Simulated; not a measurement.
# Geometry relaxation, with input and output: LuFe2Ge2 (part 1 of 2)

LuFe2Ge2 (I4/mmm, 10 atoms in the cell), computed with DFT LDA, scalar-relativistic, plane waves, PAW, spin-polarised.

Figures and captions count atoms from 1; the log counts them from 0 in places.

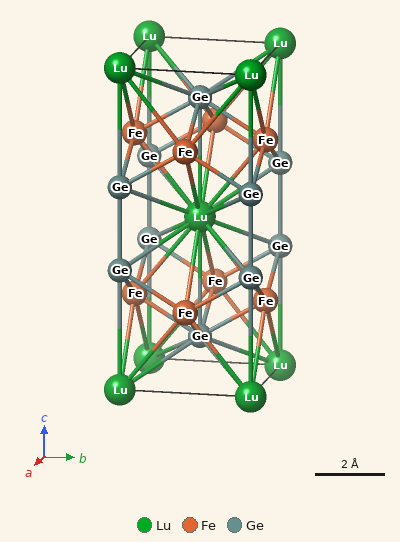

The structure as given in the input (ball-and-stick view of the cell of the calculation, seen slightly off an axis).

Input file:
```yaml
crystal:
  lattice:
    - [3.8941408602, 0.0, 0.0]
    - [0.0, 3.8941408602, 0.0]
    - [0.0, 0.0, 9.6205708964]
  atoms:
    - { symbol: Lu, position: [0.0, 0.0, 0.0] }
    - { symbol: Fe, position: [0.0, 0.5, 0.25], spin: 0.32 }
    - { symbol: Fe, position: [0.5, 0.0, 0.25], spin: 0.32 }
    - { symbol: Ge, position: [0.0, 0.0, 0.3707767399] }
    - { symbol: Ge, position: [0.0, 0.0, 0.6292232601] }
    - { symbol: Lu, position: [0.5, 0.5, 0.5] }
    - { symbol: Fe, position: [0.5, 1.0, 0.75], spin: -0.32 }
    - { symbol: Fe, position: [1.0, 0.5, 0.75], spin: -0.32 }
    - { symbol: Ge, position: [0.5, 0.5, 0.8707767399] }
    - { symbol: Ge, position: [0.5, 0.5, 1.1292232601] }
basis:
  ecutwfc: 420
  ecutrho_ratio: 4
kpoints:
  mp_grid: { grid: [10, 10, 4] }
hamiltonian:
  xc: lda
scf:
  occupations: { method: gaussian, width: 0.05 }
  lower_state_search: "off"
output:
  forces: true
  stress: true
  eigenvalues: true
  populations: true
magnetization:
  spin_polarized: true
relax:
  f_tol: 0.01
  max_steps: 30
  cell: { stress_tol: 0.05 }
checkpoint:
  read: start.run
  write: ck
  compress: false
  write_wavefunctions: false
  write_every: 100000
```

Run on 2 threads of Arm Neoverse V1, 24 GiB of memory available, shared host.

Run as:
```bash
dft run input.yaml --threads 2 --pin off --max-ram 5120MiB --backend cpu --events-out ev --progress --plain --runs-dir out
```

Log:
```
Warning: checkpoint.read: spin seed differs: saved 1c6e0110969e…, current 7105ca9315d2…; the loaded state replaces the seed-built initial guess (but the starting_ns of a DFT+U solve that opens without the state's occupation matrices), so the run may converge into the producing seed's basin, or, where the symmetry group that follows from this deck's starting moments and starting_ns does not hold the saved magnetisation, lose that magnetisation at its first build. Where atoms have moved since the state was saved, this difference can also decide whether moments are moved with them. A self-consistent run of this deck without the state starts from its starting moments and, under a DFT+U term, its starting_ns
Lu: projections on atomic orbitals take those of the free atom [Kr 4d10] 4f14 5s2 5p6 5d1 6s2, of charge +0.00 (hamiltonian.pseudopotentials.projection_atoms); the dataset's partial waves leave at most 5.1e-5 of an orbital's norm unspanned inside its sphere
Engine: dft, aarch64-unknown-linux-gnu
Pseudopotentials: kind: paw
Pseudopotential: Lu, paw, valence charge 25, recommended cutoff 420 eV (normal), Lu.paw
Pseudopotential: Fe, paw, valence charge 16, recommended cutoff 420 eV (normal), Fe.paw
Pseudopotential: Ge, paw, valence charge 14, recommended cutoff 420 eV (normal), Ge.paw
Functional definition: SPW92
  exchange = slater_x
  correlation = pw_c
Crystal: 10 atoms, lattice volume = 145.890 Å³
Basis set: ecut = 420 eV, 2889 PW (Γ)
Bands: 103, of which v1, the nominal top of the filled ones, is band 85 counted from 1 (84 counted from 0)
Symmetry: 16 space group operations
Space group: P4/nmm (ITA 129), of the structure as read, at distance tolerance 5.3e-5 Å
Magnetic group: BNS 129.422 (UNI 1082), of the structure as read, at distance tolerance 5.3e-5 Å
k-points: 63 of 400
Non-local potential: Lu, projectors of the file, l = 0: 3, l = 1: 2, l = 2: 2, l = 3: 3
Non-local potential: Fe, projectors of the file, l = 0: 3, l = 1: 2, l = 2: 3, l = 3: 1
Non-local potential: Ge, projectors of the file, l = 0: 2, l = 1: 2, l = 2: 3, l = 3: 1
PAW form: soft (Blöchl's): semilocal exchange-correlation on the pseudo side does not see the compensation charge
PAW frozen core: Lu, regenerated for the run's functional, and the local potential with it (the file was generated under x = pbe(κ = 0.804, μ = 0.2195149727645171), c = pbe(β = 0.06672455060314922))
PAW frozen core: Fe, regenerated for the run's functional, and the local potential with it (the file was generated under x = pbe(κ = 0.804, μ = 0.2195149727645171), c = pbe(β = 0.06672455060314922))
PAW frozen core: Ge, regenerated for the run's functional, and the local potential with it (the file was generated under x = pbe(κ = 0.804, μ = 0.2195149727645171), c = pbe(β = 0.06672455060314922))
PAW one-centre angular grid: Lu, 590 points (default); XC on 64 Gauss nodes
PAW one-centre angular grid: Fe, 590 points (default); XC on 64 Gauss nodes
PAW one-centre angular grid: Ge, 590 points (default); XC on 64 Gauss nodes
Initial density: read from a saved state, or passed on in memory by an earlier SCF of this step, an earlier step, the calling program or the single point that the run made first
Stability of the state it starts from, as read at its close in the collinear treatment: not read negative (Ritz values of 1 − χ₀K, real part plus size of imaginary part, from 0.16 to 0.22, by its mixing steps under the symmetry group of the SCF that read it); its run was given moments
Starting moments: Σ|m| = 1.28 μB on 4 of 10 sites; this step starts from the density that it was given
Initial wavefunctions: pseudopotential atomic-orbital guess
Functional: x = slater, c = lda
the translation (0.5, 0.5, 0.5) carries every atom to within crystal.symmetry.tolerance of an atom of its element with the starting moment reversed, but both spin channels are solved: the run starts from a saved state that isn't shown to keep it, or this solve from the single point that its walk made first
iter 1 solved again at ethr=2.05e-7 eV; its pass at ethr=3.10e-3 eV (dr2=3.48e-4 eV) is discarded
SCF iter   1: F=—  HF=-63534.095328 eV  |F-HF|=—  |Δ(HF+E_count)|=         —  Δρ=7.02e-4 (↑7.01e-4 ↓7.02e-4)  dr2=2.87e-4  dr2_m=4.36e-4  M=-0.000 μB ∫|m|=1.320 μB  β_m=0.30  ethr=2.05e-7  ⟨swp⟩=4.5  Hψ=104578  notcnv=0
preconditioner: auto → Kerker (q_TF=auto, 2.799 Å⁻¹)  [metal: Δε(μ)=0.004 eV  Ē_g=15.158 eV  σ=0.050 eV  W_gap=0.05  n_scr=56 (ndim 8)  ℏωp=35.6 eV  f_vac=0.000  D(μ)=8.94/eV (n_scr^D=86)]
spin=Collinear: Kerker preconditioning applied to the charge; magnetization (m = ρ↑ − ρ↓) channel mixes plain (no charge-response kernel on spin).
SCF iter   2: F=—  HF=-63534.095335 eV  |F-HF|=—  |Δ(HF+E_count)|=   7.43e-6  Δρ=5.65e-4 (↑5.65e-4 ↓5.60e-4)  dr2=1.12e-4  dr2_m=3.52e-4  M=-0.000 μB ∫|m|=1.328 μB  β_m=0.65  ethr=1.69e-7  ⟨swp⟩=2.0  Hψ=14775  notcnv=0
SCF iter   3: F=—  HF=-63534.095449 eV  |F-HF|=—  |Δ(HF+E_count)|=   1.13e-4  Δρ=4.57e-4 (↑4.12e-4 ↓4.57e-4)  dr2=3.86e-4  dr2_m=1.55e-4  M=0.001 μB ∫|m|=1.342 μB  β_m=0.82  ethr=6.59e-8  ⟨swp⟩=2.1  Hψ=23731  notcnv=0
SCF iter   4: F=—  HF=-63534.095597 eV  |F-HF|=—  |Δ(HF+E_count)|=   1.49e-4  Δρ=9.69e-4 (↑9.69e-4 ↓2.34e-4)  dr2=3.37e-3  dr2_m=2.05e-4  M=-0.010 μB ∫|m|=1.374 μB  β_m=0.62  ethr=6.59e-8  ⟨swp⟩=2.7  Hψ=24158  notcnv=0  recentre
SCF iter   5: F=—  HF=-63534.095890 eV  |F-HF|=—  |Δ(HF+E_count)|=   2.93e-4  Δρ=1.88e-3 (↑1.13e-3 ↓1.88e-3)  dr2=2.39e-2  dr2_m=5.11e-4  M=0.030 μB ∫|m|=1.371 μB  β_m=0.11  ethr=6.59e-8  ⟨swp⟩=2.9  Hψ=25574  notcnv=0
SCF iter   6: F=—  HF=-63534.095523 eV  |F-HF|=—  |Δ(HF+E_count)|=   3.67e-4  Δρ=4.58e-4 (↑1.23e-4 ↓4.58e-4)  dr2=4.11e-4  dr2_m=9.81e-5  M=0.004 μB ∫|m|=1.379 μB  β_m=0.27  ethr=6.59e-8  ⟨swp⟩=2.7  Hψ=24454  notcnv=0
SCF iter   7: F=—  HF=-63534.095572 eV  |F-HF|=—  |Δ(HF+E_count)|=   4.91e-5  Δρ=1.99e-4 (↑9.11e-5 ↓1.99e-4)  dr2=4.74e-5  dr2_m=2.43e-5  M=0.001 μB ∫|m|=1.417 μB  β_m=0.38  ethr=6.59e-8  ⟨swp⟩=2.0  Hψ=21234  notcnv=0
SCF iter   8: F=—  HF=-63534.095585 eV  |F-HF|=—  |Δ(HF+E_count)|=   1.29e-5  Δρ=3.80e-5 (↑3.80e-5 ↓3.41e-5)  dr2=4.30e-6  dr2_m=6.63e-7  M=-0.000 μB ∫|m|=1.447 μB  β_m=0.45  ethr=2.79e-8  ⟨swp⟩=2.2  Hψ=22069  notcnv=0
SCF iter   9: F=—  HF=-63534.095585 eV  |F-HF|=—  |Δ(HF+E_count)|=   1.67e-7  Δρ=2.08e-5 (↑2.08e-5 ↓1.89e-5)  dr2=1.19e-6  dr2_m=2.21e-7  M=0.000 μB ∫|m|=1.449 μB  β_m=0.53  ethr=2.53e-9  ⟨swp⟩=2.0  Hψ=22918  notcnv=0
SCF iter  10: F=—  HF=-63534.095585 eV  |F-HF|=—  |Δ(HF+E_count)|=   2.07e-8  Δρ=1.05e-5 (↑1.05e-5 ↓6.98e-6)  dr2=2.47e-7  dr2_m=5.30e-8  M=0.000 μB ∫|m|=1.450 μB  β_m=0.49  ethr=6.98e-10  ⟨swp⟩=2.0  Hψ=20447  notcnv=0
iter 11 did not close the SCF: its close was put off for a magnetic moment that had not settled (scf_convergence_deferred on its scf_iter line)
SCF iter  11: F=-63534.095585 eV  HF=-63534.095585 eV  |F-HF|=6.32e-8  |Δ(HF+E_count)|=   1.25e-8  Δρ=5.81e-6 (↑5.81e-6 ↓2.96e-6)  dr2=9.02e-8  dr2_m=9.47e-9  M=0.000 μB ∫|m|=1.451 μB  β_m=0.75  ethr=5.88e-11  ⟨swp⟩=4.8  Hψ=69583  notcnv=0
iter 12 did not close the SCF: its close was put off for a magnetic moment that had not settled (scf_convergence_deferred on its scf_iter line)
SCF iter  12: F=-63534.095585 eV  HF=-63534.095585 eV  |F-HF|=2.95e-8  |Δ(HF+E_count)|=   1.61e-9  Δρ=3.32e-6 (↑2.22e-6 ↓3.32e-6)  dr2=3.29e-8  dr2_m=3.54e-9  M=0.000 μB ∫|m|=1.452 μB  β_m=0.68  ethr=5.30e-11  ⟨swp⟩=3.8  Hψ=52604  notcnv=0
SCF iter  13: F=-63534.095585 eV  HF=-63534.095585 eV  |F-HF|=4.25e-8  |Δ(HF+E_count)|=  4.58e-10  Δρ=2.22e-6 (↑2.12e-6 ↓2.22e-6)  dr2=4.34e-8  dr2_m=1.82e-9  M=-0.000 μB ∫|m|=1.452 μB  ethr=1.94e-11  ⟨swp⟩=3.0  Hψ=48209  notcnv=0
SCF 1 converged in 13 iterations: F = -63534.095585 eV  dr2 = 4.34e-8
  greatest PAW one-centre occupation: 1.002 electrons in one spin orbital (limit 2), on the Fe atom at site 7 (counted from 0), in its partial waves of l = 1
relax step   1: F+E_penalty+E_count = -63534.09558505 eV  Δ(F+E_penalty+E_count) = +0.000e0 eV  max|allowed force component| = 7.154e-2 eV/Å  Δτ_max = 0.0000 Å  P = +0.128 GPa  Ω = 145.890 Å³  (13 SCF iters, dr2 threshold 1.00e-7 eV, accepted)
Crystal: 10 atoms, lattice volume = 145.855 Å³
Initial density: handed on by an earlier stage of this run
Initial wavefunctions: those handed on with the density
iter 1 solved again at ethr=3.18e-6 eV; its pass at ethr=3.10e-3 eV (dr2=5.40e-3 eV) is discarded
SCF iter   1: F=—  HF=-63534.097958 eV  |F-HF|=—  |Δ(HF+E_count)|=         —  Δρ=1.13e-3 (↑1.13e-3 ↓1.09e-3)  dr2=5.27e-3  dr2_m=8.16e-4  M=-0.001 μB ∫|m|=1.497 μB  β_m=0.30  ethr=3.18e-6  ⟨swp⟩=3.0  Hψ=54827  notcnv=0
preconditioner: auto → Kerker (q_TF=auto, 2.799 Å⁻¹)  [metal: Δε(μ)=0.015 eV  Ē_g=15.160 eV  σ=0.050 eV  W_gap=0.16  n_scr=56 (ndim 8)  ℏωp=35.6 eV  f_vac=0.000  D(μ)=8.01/eV (n_scr^D=72)]
spin=Collinear: Kerker preconditioning applied to the charge; magnetization (m = ρ↑ − ρ↓) channel mixes plain (no charge-response kernel on spin).
SCF iter   2: F=—  HF=-63534.097721 eV  |F-HF|=—  |Δ(HF+E_count)|=   2.37e-4  Δρ=7.29e-4 (↑6.51e-4 ↓7.29e-4)  dr2=6.97e-4  dr2_m=3.70e-4  M=0.001 μB ∫|m|=1.495 μB  β_m=0.30  ethr=3.10e-6  ⟨swp⟩=2.0  Hψ=16177  notcnv=0
SCF iter   3: F=—  HF=-63534.097656 eV  |F-HF|=—  |Δ(HF+E_count)|=   6.53e-5  Δρ=8.11e-4 (↑8.11e-4 ↓4.29e-4)  dr2=1.09e-3  dr2_m=4.50e-4  M=-0.004 μB ∫|m|=1.508 μB  β_m=0.28  ethr=4.10e-7  ⟨swp⟩=2.1  Hψ=22951  notcnv=0
SCF iter   4: F=—  HF=-63534.097767 eV  |F-HF|=—  |Δ(HF+E_count)|=   1.11e-4  Δρ=1.33e-3 (↑3.43e-4 ↓1.33e-3)  dr2=7.41e-3  dr2_m=4.60e-4  M=0.017 μB ∫|m|=1.518 μB  β_m=0.06  ethr=4.10e-7  ⟨swp⟩=1.9  Hψ=15802  notcnv=0  recentre
SCF iter   5: F=—  HF=-63534.097651 eV  |F-HF|=—  |Δ(HF+E_count)|=   1.15e-4  Δρ=5.07e-4 (↑4.63e-4 ↓5.07e-4)  dr2=1.43e-4  dr2_m=2.74e-4  M=0.000 μB ∫|m|=1.516 μB  β_m=0.12  ethr=4.10e-7  ⟨swp⟩=2.0  Hψ=15203  notcnv=0
SCF iter   6: F=—  HF=-63534.097719 eV  |F-HF|=—  |Δ(HF+E_count)|=   6.74e-5  Δρ=4.66e-4 (↑4.66e-4 ↓2.89e-4)  dr2=3.66e-4  dr2_m=1.24e-4  M=-0.003 μB ∫|m|=1.542 μB  β_m=0.19  ethr=8.43e-8  ⟨swp⟩=2.0  Hψ=18699  notcnv=0
SCF iter   7: F=—  HF=-63534.097768 eV  |F-HF|=—  |Δ(HF+E_count)|=   4.91e-5  Δρ=2.01e-4 (↑1.59e-4 ↓2.01e-4)  dr2=5.58e-5  dr2_m=2.59e-5  M=0.001 μB ∫|m|=1.584 μB  β_m=0.45  ethr=8.43e-8  ⟨swp⟩=2.1  Hψ=23599  notcnv=0
SCF iter   8: F=—  HF=-63534.097770 eV  |F-HF|=—  |Δ(HF+E_count)|=   1.62e-6  Δρ=1.39e-4 (↑1.39e-4 ↓5.42e-5)  dr2=2.88e-5  dr2_m=1.03e-5  M=-0.001 μB ∫|m|=1.593 μB  β_m=0.67  ethr=3.28e-8  ⟨swp⟩=2.1  Hψ=22528  notcnv=0
SCF iter   9: F=—  HF=-63534.097779 eV  |F-HF|=—  |Δ(HF+E_count)|=   9.89e-6  Δρ=7.71e-5 (↑5.13e-5 ↓7.71e-5)  dr2=1.63e-5  dr2_m=1.40e-6  M=0.000 μB ∫|m|=1.607 μB  β_m=0.67  ethr=1.70e-8  ⟨swp⟩=2.2  Hψ=22593  notcnv=0
SCF iter  10: F=—  HF=-63534.097778 eV  |F-HF|=—  |Δ(HF+E_count)|=   1.89e-6  Δρ=3.55e-5 (↑3.55e-5 ↓2.20e-5)  dr2=5.90e-6  dr2_m=2.16e-7  M=-0.001 μB ∫|m|=1.610 μB  β_m=0.62  ethr=9.58e-9  ⟨swp⟩=2.0  Hψ=22896  notcnv=0
SCF iter  11: F=—  HF=-63534.097777 eV  |F-HF|=—  |Δ(HF+E_count)|=   4.48e-7  Δρ=1.86e-5 (↑1.42e-5 ↓1.86e-5)  dr2=2.37e-6  dr2_m=2.69e-8  M=-0.000 μB ∫|m|=1.611 μB  β_m=0.69  ethr=3.47e-9  ⟨swp⟩=2.0  Hψ=20107  notcnv=0
SCF iter  12: F=—  HF=-63534.097777 eV  |F-HF|=—  |Δ(HF+E_count)|=   8.51e-9  Δρ=1.79e-5 (↑1.79e-5 ↓1.39e-5)  dr2=1.76e-6  dr2_m=6.83e-9  M=-0.000 μB ∫|m|=1.611 μB  β_m=0.68  ethr=1.40e-9  ⟨swp⟩=1.9  Hψ=16655  notcnv=0
SCF iter  13: F=-63534.097777 eV  HF=-63534.097777 eV  |F-HF|=2.48e-7  |Δ(HF+E_count)|=   8.77e-8  Δρ=6.78e-6 (↑6.78e-6 ↓3.81e-6)  dr2=2.66e-7  dr2_m=7.25e-9  M=-0.000 μB ∫|m|=1.612 μB  ethr=3.54e-10  ⟨swp⟩=4.9  Hψ=63273  notcnv=0
SCF 2 converged in 13 iterations: F = -63534.097777 eV  dr2 = 2.66e-7
[... from here on the iterations of each SCF are left out, up to the last one ...]
relax step   2: F+E_penalty+E_count = -63534.09777681 eV  Δ(F+E_penalty+E_count) = -2.192e-3 eV  max|allowed force component| = 6.314e-2 eV/Å  Δτ_max = 0.0038 Å  P = +0.121 GPa  Ω = 145.855 Å³  energy of the carried Pulay correction = +2.294e-5 eV  (13 SCF iters, dr2 threshold 6.02e-7 eV, accepted)
Crystal: 10 atoms, lattice volume = 145.894 Å³
Basis set: ecut = 420 eV, 2913 PW (Γ)
preconditioner: auto → Kerker (q_TF=auto, 2.799 Å⁻¹)  [metal: Δε(μ)=0.005 eV  Ē_g=15.157 eV  σ=0.050 eV  W_gap=0.05  n_scr=56 (ndim 8)  ℏωp=35.6 eV  f_vac=0.000  D(μ)=6.69/eV (n_scr^D=56)]
spin=Collinear: Kerker preconditioning applied to the charge; magnetization (m = ρ↑ − ρ↓) channel mixes plain (no charge-response kernel on spin).
SCF 3 converged in 13 iterations: F = -63534.098998 eV  dr2 = 8.05e-8
relax step   3: F+E_penalty+E_count = -63534.09899781 eV  Δ(F+E_penalty+E_count) = -1.221e-3 eV  max|allowed force component| = 2.778e-2 eV/Å  Δτ_max = 0.0097 Å  P = -0.104 GPa  Ω = 145.894 Å³  energy of the carried Pulay correction = -2.958e-6 eV  (13 SCF iters, dr2 threshold 2.49e-7 eV, accepted)
Crystal: 10 atoms, lattice volume = 145.817 Å³
the translation (0.5, 0.5, 0.5) carries every atom to within crystal.symmetry.tolerance of an atom of its element with the starting moment reversed, but both spin channels are solved: the run starts from a saved state that isn't shown to keep it, or this solve from the single point that its walk made first
preconditioner: auto → Kerker (q_TF=auto, 2.799 Å⁻¹)  [metal: Δε(μ)=0.007 eV  Ē_g=15.156 eV  σ=0.050 eV  W_gap=0.07  n_scr=56 (ndim 8)  ℏωp=35.6 eV  f_vac=0.000  D(μ)=6.38/eV (n_scr^D=56)]
spin=Collinear: Kerker preconditioning applied to the charge; magnetization (m = ρ↑ − ρ↓) channel mixes plain (no charge-response kernel on spin).
SCF 4 converged in 14 iterations: F = -63534.099254 eV  dr2 = 7.13e-9
  greatest PAW one-centre occupation: 1.002 electrons in one spin orbital (limit 2), on the Fe atom at site 2 (counted from 0), in its partial waves of l = 1
relax step   4: F+E_penalty+E_count = -63534.09925392 eV  Δ(F+E_penalty+E_count) = -2.561e-4 eV  max|allowed force component| = 2.425e-3 eV/Å  Δτ_max = 0.0027 Å  P = +0.036 GPa  Ω = 145.817 Å³  energy of the carried Pulay correction = +4.871e-5 eV  (14 SCF iters, dr2 threshold 6.75e-8 eV, accepted)
Initial wavefunctions: pseudopotential atomic-orbital guess (no wavefunctions were taken with the density)
the translation (0.5, 0.5, 0.5) carries every atom to within crystal.symmetry.tolerance of an atom of its element with the starting moment reversed, but both spin channels are solved: the run starts from a saved state that isn't shown to keep it, or this solve from the single point that its walk made first
iter 1 solved again at ethr=1.29e-8 eV; its pass at ethr=3.10e-3 eV (dr2=2.18e-5 eV) is discarded
SCF iter   1: F=—  HF=-63534.099211 eV  |F-HF|=—  |Δ(HF+E_count)|=         —  Δρ=1.29e-4 (↑1.29e-4 ↓1.29e-4)  dr2=2.08e-6  dr2_m=5.22e-8  M=0.000 μB ∫|m|=1.804 μB  β_m=0.30  ethr=1.29e-8  ⟨swp⟩=5.3  Hψ=115063  notcnv=0
preconditioner: auto → Kerker (q_TF=auto, 2.799 Å⁻¹)  [metal: Δε(μ)=0.007 eV  Ē_g=15.157 eV  σ=0.050 eV  W_gap=0.08  n_scr=56 (ndim 8)  ℏωp=35.6 eV  f_vac=0.000  D(μ)=6.48/eV (n_scr^D=56)]
spin=Collinear: Kerker preconditioning applied to the charge; magnetization (m = ρ↑ − ρ↓) channel mixes plain (no charge-response kernel on spin).
SCF iter   2: F=—  HF=-63534.099232 eV  |F-HF|=—  |Δ(HF+E_count)|=   2.16e-5  Δρ=9.09e-5 (↑9.09e-5 ↓9.08e-5)  dr2=1.08e-6  dr2_m=2.68e-8  M=-0.000 μB ∫|m|=1.804 μB  β_m=0.65  ethr=1.23e-9  ⟨swp⟩=1.9  Hψ=14448  notcnv=0
SCF iter   3: F=—  HF=-63534.099257 eV  |F-HF|=—  |Δ(HF+E_count)|=   2.47e-5  Δρ=5.11e-5 (↑5.11e-5 ↓4.56e-5)  dr2=2.36e-5  dr2_m=3.67e-7  M=0.001 μB ∫|m|=1.804 μB  β_m=0.38  ethr=6.35e-10  ⟨swp⟩=2.0  Hψ=18988  notcnv=0  recentre
SCF iter   4: F=—  HF=-63534.099257 eV  |F-HF|=—  |Δ(HF+E_count)|=   3.02e-7  Δρ=2.86e-6 (↑1.42e-6 ↓2.86e-6)  dr2=3.81e-8  dr2_m=8.63e-10  M=-0.000 μB ∫|m|=1.804 μB  β_m=0.30  ethr=6.35e-10  ⟨swp⟩=2.0  Hψ=15447  notcnv=0
SCF iter   5: F=—  HF=-63534.099257 eV  |F-HF|=—  |Δ(HF+E_count)|=  5.82e-10  Δρ=9.25e-7 (↑8.71e-7 ↓9.25e-7)  dr2=5.31e-9  dr2_m=2.11e-10  M=-0.000 μB ∫|m|=1.804 μB  β_m=0.39  ethr=2.24e-11  ⟨swp⟩=2.2  Hψ=21426  notcnv=0
SCF iter   6: F=—  HF=-63534.099257 eV  |F-HF|=—  |Δ(HF+E_count)|=  9.46e-11  Δρ=3.93e-7 (↑3.93e-7 ↓3.47e-7)  dr2=6.61e-10  dr2_m=2.70e-11  M=-0.000 μB ∫|m|=1.804 μB  β_m=0.67  ethr=3.12e-12  ⟨swp⟩=1.9  Hψ=16484  notcnv=0
SCF iter   7: F=—  HF=-63534.099257 eV  |F-HF|=—  |Δ(HF+E_count)|=  1.46e-10  Δρ=4.13e-7 (↑1.59e-7 ↓4.13e-7)  dr2=6.63e-10  dr2_m=3.80e-11  M=-0.000 μB ∫|m|=1.804 μB  β_m=0.53  ethr=1.00e-12  ⟨swp⟩=2.0  Hψ=18786  notcnv=0
SCF iter   8: F=—  HF=-63534.099257 eV  |F-HF|=—  |Δ(HF+E_count)|=  7.28e-11  Δρ=3.06e-7 (↑7.84e-8 ↓3.06e-7)  dr2=3.56e-10  dr2_m=2.46e-11  M=-0.000 μB ∫|m|=1.804 μB  β_m=0.68  ethr=1.00e-12  ⟨swp⟩=2.0  Hψ=15226  notcnv=0
SCF iter   9: F=-63534.099257 eV  HF=-63534.099257 eV  |F-HF|=7.28e-11  |Δ(HF+E_count)|=    0.00e0  Δρ=1.58e-7 (↑1.58e-7 ↓8.70e-8)  dr2=8.34e-11  dr2_m=2.56e-12  M=-0.000 μB ∫|m|=1.804 μB  ethr=1.00e-12  ⟨swp⟩=4.7  Hψ=60770  notcnv=0
SCF 5 converged in 9 iterations: F = -63534.099257 eV  dr2 = 8.34e-11
relax step   5: F+E_penalty+E_count = -63534.09925677 eV  Δ(F+E_penalty+E_count) = -2.851e-6 eV  max|allowed force component| = 2.474e-3 eV/Å  Δτ_max = 0.0000 Å  P = +0.036 GPa  Ω = 145.817 Å³  stress off target by 4.92e-2 GPa  SCF on the basis re-selected at this cell (its energy is not comparable with the rows above)  (9 SCF iters)
```

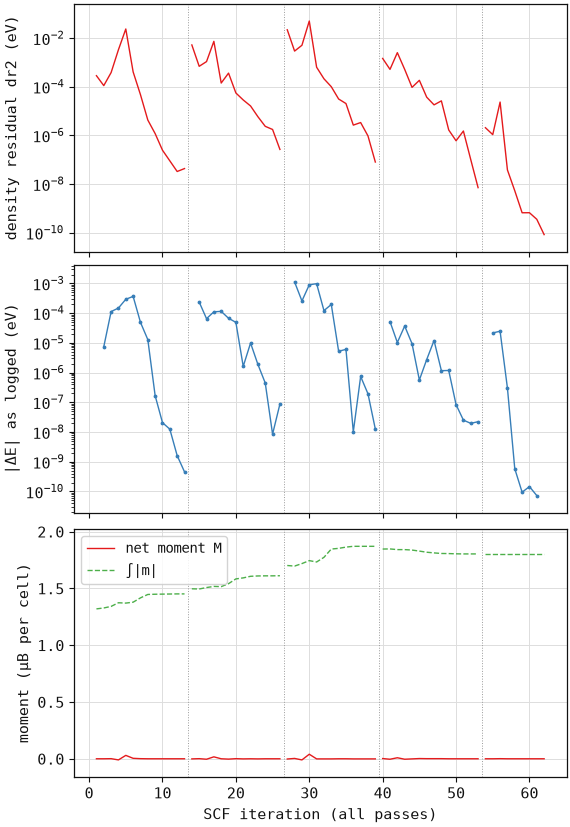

Convergence of the self-consistent field: density residual dr2, size of the energy change and magnetic moment against the SCF iteration. The dotted lines part the SCF passes of the relaxation: geometry steps, rejected trials and re-solves on a re-selected basis. The 5 passes take 9 to 14 iterations each, 62 in all. The net moment stays at 0.0 μB per cell.

The LDA cell relaxation behind this (10 atoms in its input) needed 10 min (wall time) on 2 threads of Arm Neoverse V1. The machine was shared, and the program was a development build.
